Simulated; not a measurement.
Geometry relaxation, with input and output: CH$_{8}$FNSi$_{2}$

System: CH$_{8}$FNSi$_{2}$.
Method: UKS PBE0/def2-SVP.

The input holds or restrains some coordinates. It belongs to a series of runs on one base structure; here: pulled along the bonds that form and break, towards end A. Figures and captions count atoms from 1; the log counts them from 0 in places.

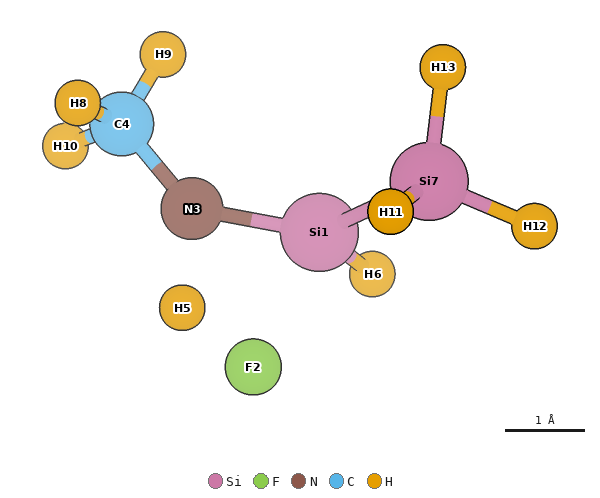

*The structure as given in the input (ball-and-stick view, seen at a tilt; atoms are numbered from 1 in the order of the input).*

### Input
```yaml
crystal:
  periodic: [false, false, false]
  atoms:
    - { symbol: Si, position_ang: [-0.8452, 0.3224, -0.1238] }
    - { symbol: F, position_ang: [-1.3463, -1.1464, -1.3866] }
    - { symbol: "N", position_ang: [-0.1711, -1.0374, 0.5521] }
    - { symbol: C, position_ang: [0.6683, -1.413, 1.6486] }
    - { symbol: H, position_ang: [-0.7111, -1.6661, -0.4984] }
    - { symbol: H, position_ang: [-2.2175, 0.6893, 0.2575] }
    - { symbol: Si, position_ang: [0.2812, 1.912, -1.3595] }
    - { symbol: H, position_ang: [1.6321, -1.792, 1.2907] }
    - { symbol: H, position_ang: [0.8621, -0.5732, 2.3177] }
    - { symbol: H, position_ang: [0.1946, -2.2034, 2.2367] }
    - { symbol: H, position_ang: [1.067, 1.3346, -2.4545] }
    - { symbol: H, position_ang: [-0.6256, 2.8982, -1.9651] }
    - { symbol: H, position_ang: [1.2114, 2.6751, -0.5153] }
magnetization:
  spin_polarized: true
basis:
  gaussian: { orbitals: def2-SVP }
hamiltonian:
  xc: pbe0
relax:
  f_tol: 0.15
  max_steps: 25
  restrain:
    - { distance: [4, 1], at: 2.18, k: 30.0 }
    - { distance: [0, 1], at: 1.68, k: 30.0 }
    - { distance: [4, 2], at: 1.02, k: 30.0 }
```

Run as:
```bash
dft run input.yaml --threads 4 --pin off --max-ram 5120MiB --backend cpu --events-out ev --progress --plain --runs-dir out
```

### Output
```
The last accepted step is kept in [file] (removed where the run ends without a failure and the disk answers)
Engine: dft, aarch64-unknown-linux-gnu
Functional definition: PBE0
  parameter a = 0.25
  parameter kappa = 0.804
  parameter beta = 0.06672455060314922
  exchange = (1 - a)*pbe_x(kappa = kappa, mu = beta*pi^2/3) + a*exact_x
  correlation = pbe_c(beta = beta)
1253 factors; integrals over basis functions are off by at most 3.7e-4 eV
mean field evaluation 1: about -21099.7198 eV, gradient 4.1e1 eV
mean field evaluation 2: about -21067.0115 eV, gradient 8.3e1 eV
mean field evaluation 4: about -21106.7711 eV, gradient 6.7e0 eV
mean field evaluation 8: about -21106.9434 eV, gradient 6.0e-1 eV
mean field evaluation 16: about -21106.9452 eV, gradient 1.5e-4 eV
mean field -21106.94519211 eV, -775.6659290088 hartree, gradient 3.3e-5 eV, S^2 0.000000; 0 other end points of the search recorded, 0 dependent functions left out
the calculation of the forces begins
reference -21106.94522292 eV, -775.6659301409 hartree; 29, 29 occupied and 89, 89 virtual orbitals, 1253 factors
relax step   1: F+E_penalty+E_count = -21106.94519211 eV  Δ(F+E_penalty+E_count) = +0.000e0 eV  max|allowed force component| = 2.716e0 eV/Å  E_restraint = 17.19416240 eV  max|allowed force component, restraints' pulls added| = 3.086e1 eV/Å  Δτ_max = 0.0000 Å  (31 SCF iters, accepted)
  distance H 4 - F 1 = 1.2093 Å
  distance Si 0 - F 1 = 2.0008 Å
  distance H 4 - N 2 = 1.3381 Å
these checks for a lower state are left out or cut short: starts, cluster_reference, orbital_swaps, neighbouring_geometries, increment
1253 factors; integrals over basis functions are off by at most 4.2e-4 eV
mean field -21108.16209047 eV, -775.7106491986 hartree, gradient 8.4e-5 eV, S^2 0.000000; 0 other end points of the search recorded, 0 dependent functions left out
the calculation of the forces begins
reference -21108.16212183 eV, -775.7106503510 hartree; 29, 29 occupied and 89, 89 virtual orbitals, 1253 factors
relax step   2: F+E_penalty+E_count = -21108.16209047 eV  Δ(F+E_penalty+E_count) = -1.217e0 eV  max|allowed force component| = 2.923e0 eV/Å  E_restraint = 6.77764686 eV  max|allowed force component, restraints' pulls added| = 1.977e1 eV/Å  Δτ_max = 0.1974 Å  (33 SCF iters, accepted)
  distance H 4 - F 1 = 1.5520 Å
  distance Si 0 - F 1 = 1.8741 Å
  distance H 4 - N 2 = 1.1606 Å
these checks for a lower state are left out or cut short: starts, cluster_reference, orbital_swaps, neighbouring_geometries, increment
1253 factors; integrals over basis functions are off by at most 5.8e-4 eV
mean field evaluation 32: about -21109.1745 eV, gradient 9.6e-6 eV
mean field -21109.17451162 eV, -775.7478549895 hartree, gradient 9.6e-6 eV, S^2 0.000000; 0 other end points of the search recorded, 0 dependent functions left out
the calculation of the forces begins
reference -21109.17454334 eV, -775.7478561555 hartree; 29, 29 occupied and 89, 89 virtual orbitals, 1253 factors
relax step   3: F+E_penalty+E_count = -21109.17451162 eV  Δ(F+E_penalty+E_count) = -1.012e0 eV  max|allowed force component| = 2.267e0 eV/Å  E_restraint = 1.44954879 eV  max|allowed force component, restraints' pulls added| = 7.527e0 eV/Å  Δτ_max = 0.1944 Å  (31 SCF iters, accepted)
  distance H 4 - F 1 = 1.8791 Å
  distance Si 0 - F 1 = 1.7579 Å
  distance H 4 - N 2 = 1.0216 Å
these checks for a lower state are left out or cut short: starts, cluster_reference, orbital_swaps, neighbouring_geometries, increment
1253 factors; integrals over basis functions are off by at most 6.0e-4 eV
mean field -21109.66117950 eV, -775.7657397043 hartree, gradient 1.1e-5 eV, S^2 0.000000; 0 other end points of the search recorded, 0 dependent functions left out
the calculation of the forces begins
reference -21109.66121119 eV, -775.7657408690 hartree; 29, 29 occupied and 89, 89 virtual orbitals, 1253 factors
relax step   4: F+E_penalty+E_count = -21109.66117950 eV  Δ(F+E_penalty+E_count) = -4.867e-1 eV  max|allowed force component| = 4.998e-1 eV/Å  E_restraint = 0.01572582 eV  max|allowed force component, restraints' pulls added| = 5.481e-1 eV/Å  Δτ_max = 0.1915 Å  (30 SCF iters, accepted)
  distance H 4 - F 1 = 2.1915 Å
  distance Si 0 - F 1 = 1.6503 Å
  distance H 4 - N 2 = 1.0259 Å
these checks for a lower state are left out or cut short: starts, cluster_reference, orbital_swaps, neighbouring_geometries, increment
1253 factors; integrals over basis functions are off by at most 6.2e-4 eV
mean field -21109.69352298 eV, -775.7669283055 hartree, gradient 1.8e-5 eV, S^2 0.000000; 0 other end points of the search recorded, 0 dependent functions left out
the calculation of the forces begins
reference -21109.69355433 eV, -775.7669294575 hartree; 29, 29 occupied and 89, 89 virtual orbitals, 1253 factors
relax step   5: F+E_penalty+E_count = -21109.69352298 eV  Δ(F+E_penalty+E_count) = -3.234e-2 eV  max|allowed force component| = 8.047e-1 eV/Å  E_restraint = 0.01292889 eV  max|allowed force component, restraints' pulls added| = 3.178e-1 eV/Å  Δτ_max = 0.2000 Å  (30 SCF iters, accepted)
  distance H 4 - F 1 = 2.2014 Å
  distance Si 0 - F 1 = 1.6599 Å
  distance H 4 - N 2 = 1.0204 Å
these checks for a lower state are left out or cut short: starts, cluster_reference, orbital_swaps, neighbouring_geometries, increment
1253 factors; integrals over basis functions are off by at most 6.2e-4 eV
mean field -21109.71665463 eV, -775.7677783778 hartree, gradient 8.4e-5 eV, S^2 0.000000; 0 other end points of the search recorded, 0 dependent functions left out
the calculation of the forces begins
reference -21109.71668595 eV, -775.7677795288 hartree; 29, 29 occupied and 89, 89 virtual orbitals, 1253 factors
relax step   6: F+E_penalty+E_count = -21109.71665463 eV  Δ(F+E_penalty+E_count) = -2.313e-2 eV  max|allowed force component| = 7.529e-1 eV/Å  E_restraint = 0.00934785 eV  max|allowed force component, restraints' pulls added| = 3.113e-1 eV/Å  Δτ_max = 0.1317 Å  (26 SCF iters, accepted)
  distance H 4 - F 1 = 2.1978 Å
  distance Si 0 - F 1 = 1.6626 Å
  distance H 4 - N 2 = 1.0195 Å
these checks for a lower state are left out or cut short: starts, cluster_reference, orbital_swaps, neighbouring_geometries, increment
1253 factors; integrals over basis functions are off by at most 6.1e-4 eV
mean field -21109.73045832 eV, -775.7682856540 hartree, gradient 8.0e-5 eV, S^2 0.000000; 0 other end points of the search recorded, 0 dependent functions left out
the calculation of the forces begins
reference -21109.73048952 eV, -775.7682868005 hartree; 29, 29 occupied and 89, 89 virtual orbitals, 1253 factors
relax step   7: F+E_penalty+E_count = -21109.73045832 eV  Δ(F+E_penalty+E_count) = -1.380e-2 eV  max|allowed force component| = 6.773e-1 eV/Å  E_restraint = 0.01349442 eV  max|allowed force component, restraints' pulls added| = 6.593e-2 eV/Å  Δτ_max = 0.0845 Å  (27 SCF iters, accepted)
  distance H 4 - F 1 = 2.1992 Å
  distance Si 0 - F 1 = 1.6570 Å
  distance H 4 - N 2 = 1.0188 Å
1253 factors; integrals over basis functions are off by at most 6.1e-4 eV
mean field evaluation 64: about -21109.7137 eV, gradient 5.1e-1 eV
```

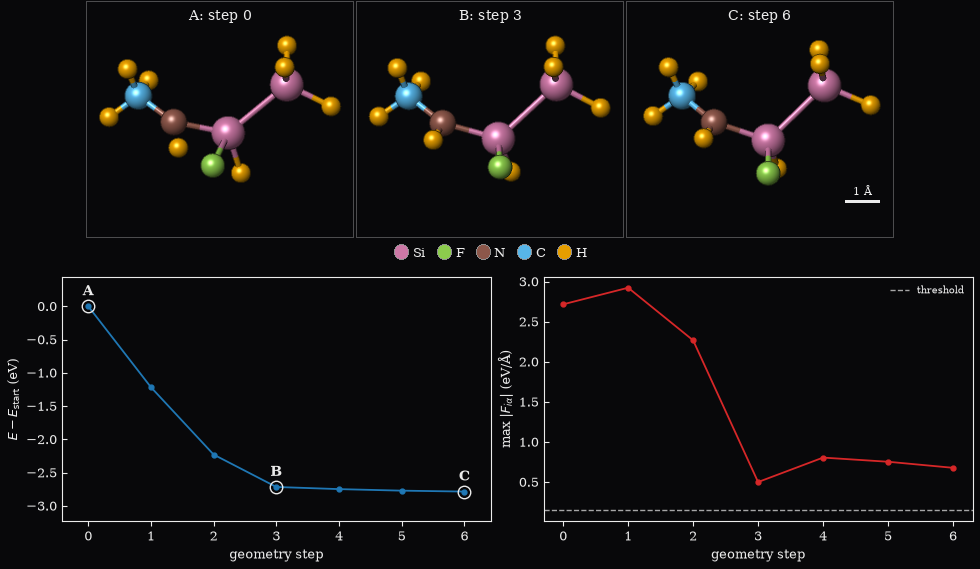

*Frames of the restrained relaxation (ball-and-stick view, seen at a tilt) above the curves, on which the letters mark them (the first geometry is step 0 here and step 1 in the log).*

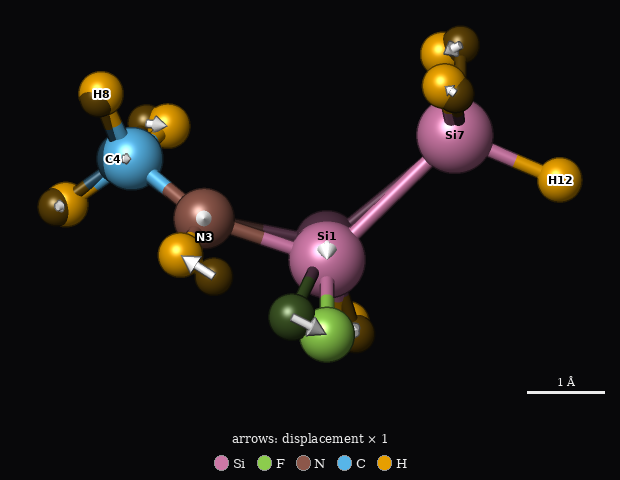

*Start (faint) and end (solid) with the displacements as white arrows, at true length (ball-and-stick view, seen at a tilt). The two geometries are laid on each other by the best rigid fit.*

The largest moves after the best rigid fit, 0.52 Å, are those of F2 and H5. Largest moves by element: F 0.52 Å, H 0.52 Å, Si 0.33 Å, N 0.21 Å, C 0.12 Å. Among the contacts that change: Si1–F2 2.001 → 1.657 Å, N3–H5 1.338 → 1.019 Å, Si1–N3 1.661 → 1.708 Å, Si1–Si7 2.307 → 2.350 Å. New bonds form: N3–H5 (1.34 → 1.02 Å). Among the angles that change: F2–Si1–N3 76.0° → 95.3°, F2–Si1–H6 96.5° → 109.0°, N3–Si1–Si7 125.7° → 116.0°. Over 6 geometry steps the energy falls by 2.785 eV. Largest force component: 2.7 eV/Å at the start, 0.68 eV/Å at the end. (Atoms are counted from 1 in the order of the input.)

```
mean field -21109.73045832 eV, -775.7682856540 hartree, gradient 8.0e-5 eV, S^2 0.000000; 1 other end points of the search recorded, 0 dependent functions left out
the calculation of the forces begins
reference -21109.73048952 eV, -775.7682868005 hartree; 29, 29 occupied and 89, 89 virtual orbitals, 1253 factors
Total energy: -21109.73048952 eV, -775.7682868005 hartree
Atom 0 at    -1.008656     0.145324    -0.345398 Å, force    -0.246574    -0.401186    -0.434767 eV/Å
Atom 1 at    -1.678201    -0.778805    -1.546763 Å, force    -0.082745     0.677278     0.139927 eV/Å
Atom 2 at    -0.134068    -1.135074     0.370514 Å, force    -0.005853     0.011344    -0.080559 eV/Å
Atom 3 at     0.654512    -1.343134     1.550417 Å, force    -0.012230    -0.007639    -0.034525 eV/Å
Atom 4 at    -0.360228    -1.934724    -0.218891 Å, force     0.353250    -0.281960     0.380346 eV/Å
Atom 5 at    -2.106118     0.729893     0.490105 Å, force    -0.012422    -0.001213    -0.009850 eV/Å
Atom 6 at     0.277528     1.842636    -1.337891 Å, force     0.008812    -0.000359     0.008021 eV/Å
Atom 7 at     1.665878    -1.727268     1.324513 Å, force    -0.009589     0.013928    -0.001060 eV/Å
Atom 8 at     0.788268    -0.395329     2.093938 Å, force    -0.002273     0.009978    -0.016864 eV/Å
Atom 9 at     0.180355    -2.049037     2.254460 Å, force     0.002550    -0.021492     0.053287 eV/Å
Atom 10 at     1.191869     1.249874    -2.361081 Å, force     0.006857     0.001644    -0.006343 eV/Å
Atom 11 at    -0.581000     2.882596    -1.985480 Å, force    -0.004730    -0.000391    -0.005547 eV/Å
Atom 12 at     1.109762     2.513147    -0.288343 Å, force     0.004945     0.000069     0.007933 eV/Å
Dipole moment:     0.206251    -0.061681     0.335184 e Å
```

### Trajectory as extended XYZ (Å, eV, eV/Å), 7 frames, from step=1 to step=7
```
13
Properties=species:S:1:pos:R:3:forces:R:3 step=1 energy=-21106.94519
Si   -0.8452    0.3224   -0.1238   -0.6863  -2.7157  -1.2382
F    -1.3463   -1.1464   -1.3866   -0.2303   1.5562  -0.1066
N    -0.1711   -1.0374    0.5521   -0.1955  -0.4093  -0.6072
C     0.6683   -1.4130    1.6486   -0.2605  -0.0935  -0.6696
H    -0.7111   -1.6661   -0.4984    1.0490   1.0063   1.9848
H    -2.2175    0.6893    0.2575   -0.3859   0.4574   0.1296
Si    0.2812    1.9120   -1.3595    0.1478   0.3735  -0.1935
H     1.6321   -1.7920    1.2907    0.3759  -0.1395   0.0893
H     0.8621   -0.5732    2.3177    0.1297   0.2237   0.2824
H     0.1946   -2.2034    2.2367   -0.0494  -0.2811   0.3287
H     1.0670    1.3346   -2.4545    0.2513  -0.4283  -0.3053
H    -0.6256    2.8982   -1.9651   -0.4532   0.2689  -0.1325
H     1.2114    2.6751   -0.5153    0.3074   0.1815   0.4380
13
Properties=species:S:1:pos:R:3:forces:R:3 step=2 energy=-21108.16209
Si   -0.8756    0.2520   -0.1881   -1.7243  -1.6126  -2.7099
F    -1.4160   -1.0105   -1.4633    0.2888   2.3735   0.8594
N    -0.1763   -1.0669    0.5339   -0.3956  -1.2607  -1.1370
C     0.6655   -1.4142    1.6415   -0.1684  -0.5792  -0.5200
H    -0.6052   -1.7040   -0.3363    1.7234   0.6817   2.9226
H    -2.2213    0.6941    0.2575   -0.0380   0.3435   0.2837
Si    0.2819    1.9145   -1.3619    0.0964   0.0842   0.0373
H     1.6365   -1.7939    1.2927    0.2367  -0.0624   0.1085
H     0.8618   -0.5717    2.3173   -0.0990   0.1846  -0.0884
H     0.1955   -2.2060    2.2402    0.0349  -0.1270   0.2283
H     1.0704    1.3277   -2.4583    0.2104  -0.3177  -0.2450
H    -0.6327    2.9020   -1.9666   -0.3832   0.1744  -0.0820
H     1.2154    2.6769   -0.5085    0.2179   0.1178   0.3426
13
Properties=species:S:1:pos:R:3:forces:R:3 step=3 energy=-21109.17451
Si   -0.9150    0.2068   -0.2601   -1.4896  -1.0258  -2.2669
F    -1.4737   -0.8783   -1.5253    0.4907   1.8310   1.0028
N    -0.1818   -1.0905    0.5156    0.3734   0.4109   0.5811
C     0.6623   -1.4207    1.6340   -0.1527  -0.2674  -0.3550
H    -0.5004   -1.7636   -0.1838    0.6142  -0.9856   0.6760
H    -2.2210    0.6996    0.2639    0.0855   0.2517   0.2950
Si    0.2829    1.9140   -1.3608    0.0222  -0.0516   0.0601
H     1.6396   -1.7947    1.2944    0.1824  -0.0539   0.0850
H     0.8574   -0.5701    2.3112   -0.1967   0.0439  -0.2999
H     0.1962   -2.2078    2.2437    0.0329  -0.1005   0.1710
H     1.0732    1.3240   -2.4614    0.1800  -0.2327  -0.1991
H    -0.6378    2.9031   -1.9672   -0.3014   0.1162  -0.0542
H     1.2180    2.6783   -0.5040    0.1592   0.0638   0.3042
13
Properties=species:S:1:pos:R:3:forces:R:3 step=4 energy=-21109.66118
Si   -0.9636    0.1748   -0.3212   -0.0943  -0.0445  -0.3088
F    -1.5013   -0.7078   -1.6079   -0.0883   0.3230   0.0863
N    -0.1771   -1.1119    0.4966   -0.2646  -0.1184  -0.4423
C     0.6624   -1.4159    1.6231   -0.1005   0.1597  -0.0241
H    -0.4304   -1.8982   -0.1117    0.3818  -0.1264   0.4998
H    -2.1986    0.7382    0.3257    0.1699  -0.0221   0.0857
Si    0.2879    1.8984   -1.3608   -0.0540  -0.0971   0.1247
H     1.6588   -1.7773    1.3145    0.0536   0.0048   0.0303
H     0.8216   -0.5315    2.2644   -0.0665  -0.0391  -0.1530
H     0.2086   -2.1921    2.2627    0.0283  -0.0042   0.0592
H     1.0888    1.2942   -2.4643    0.0620  -0.0469  -0.0373
H    -0.6697    2.8775   -1.9592   -0.0452   0.0218  -0.0106
H     1.2125    2.6515   -0.4619    0.0180  -0.0104   0.0902
13
Properties=species:S:1:pos:R:3:forces:R:3 step=5 energy=-21109.69352
Si   -0.9910    0.1688   -0.3606   -0.2936  -0.5476  -0.1089
F    -1.6700   -0.7870   -1.5356    0.0796   0.8047   0.0947
N    -0.1379   -1.1068    0.3977    0.0582  -0.2486   0.0647
C     0.6411   -1.3674    1.5816   -0.0024   0.1617  -0.2140
H    -0.3092   -1.9049   -0.2147    0.2377  -0.1506   0.3483
H    -2.1103    0.7831    0.4265    0.0229  -0.0435   0.0281
Si    0.3048    1.8667   -1.3334   -0.1911  -0.1831  -0.2025
H     1.6690   -1.6907    1.3357    0.0085   0.0017   0.0511
H     0.7334   -0.4618    2.2008   -0.0400   0.0225  -0.0421
H     0.1926   -2.1474    2.2220   -0.0396   0.0108  -0.0044
H     1.1226    1.2356   -2.4111    0.1135   0.0670  -0.0300
H    -0.6409    2.8454   -1.9503    0.0652   0.1301  -0.0244
H     1.1958    2.5666   -0.3586   -0.0187  -0.0252   0.0395
13
Properties=species:S:1:pos:R:3:forces:R:3 step=6 energy=-21109.71666
Si   -1.0125    0.1613   -0.3447   -0.3420  -0.6097  -0.5242
F    -1.6652   -0.7864   -1.5447   -0.0367   0.7529   0.2264
N    -0.1466   -1.1128    0.3966    0.0882  -0.1746   0.0877
C     0.6522   -1.3512    1.5701   -0.0282   0.1378  -0.1326
H    -0.3395   -1.9145   -0.2029    0.2812  -0.1824   0.3167
H    -2.1324    0.7480    0.4641    0.0621   0.0022  -0.0184
Si    0.2774    1.8394   -1.3578    0.0234   0.0979  -0.0367
H     1.6773   -1.6824    1.3199   -0.0257   0.0089   0.0283
H     0.7526   -0.4286    2.1629   -0.0159  -0.0013  -0.0239
H     0.2094   -2.1123    2.2378   -0.0141   0.0151  -0.0125
H     1.1650    1.2692   -2.4207   -0.0200  -0.0287   0.0658
H    -0.5752    2.9059   -1.9811    0.0364  -0.0449   0.0710
H     1.1374    2.4645   -0.2994   -0.0086   0.0269  -0.0476
13
Properties=species:S:1:pos:R:3:forces:R:3 step=7 energy=-21109.73046
Si   -1.0087    0.1453   -0.3454   -0.2466  -0.4012  -0.4348
F    -1.6782   -0.7788   -1.5468   -0.0827   0.6773   0.1399
N    -0.1341   -1.1351    0.3705   -0.0059   0.0113  -0.0806
C     0.6545   -1.3431    1.5504   -0.0122  -0.0076  -0.0345
H    -0.3602   -1.9347   -0.2189    0.3533  -0.2820   0.3803
H    -2.1061    0.7299    0.4901   -0.0124  -0.0012  -0.0098
Si    0.2775    1.8426   -1.3379    0.0088  -0.0004   0.0080
H     1.6659   -1.7273    1.3245   -0.0096   0.0139  -0.0011
H     0.7883   -0.3953    2.0939   -0.0023   0.0100  -0.0169
H     0.1804   -2.0490    2.2545    0.0026  -0.0215   0.0533
H     1.1919    1.2499   -2.3611    0.0069   0.0016  -0.0063
H    -0.5810    2.8826   -1.9855   -0.0047  -0.0004  -0.0055
H     1.1098    2.5131   -0.2883    0.0049   0.0001   0.0079
```

### Key numbers

| quantity | value |
| --- | --- |
| outcome | converged under the restraints of the input |
| total energy | −21109.7305 eV |
| mean-field energy | −21109.7305 eV |
| largest force (length of the vector) at the end, held atoms and coordinates included | 0.697 eV/Å |
| hardware | 4 threads of Arm Neoverse N1, 16 GiB of memory available, shared host |
| wall time | 37 s (CPU time 2.3 min) |
| peak memory | 0.39 GiB |
